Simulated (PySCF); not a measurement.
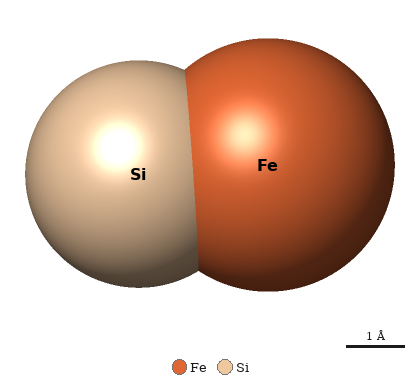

A diatomic species, drawn at its M06/def2-TZVPP (UKS) bond length. The species is neutral and a spin triplet. Singly occupied orbitals: δ↑ σ↑. Program: PySCF 2.14.0; Fe def2-TZVPP, Si def2-TZVPP; non-relativistic.

Give the equilibrium distance, the harmonic wavenumber and the dissociation energy to ground-configuration atoms with M06/def2-TZVPP (UKS); MN15/def2-TZVPP (UKS).

The species is FeSi.

| level | r_e (Å) | ω_e (cm⁻¹) | D_e (eV) |
| --- | --- | --- | --- |
| M06/def2-TZVPP (UKS) | 2.245 | 365 | 2.19 |
| MN15/def2-TZVPP (UKS) | 2.206 | 361 | 2.25 |

The determinant isn't a pure spin state (⟨S²⟩ up to 3.43).
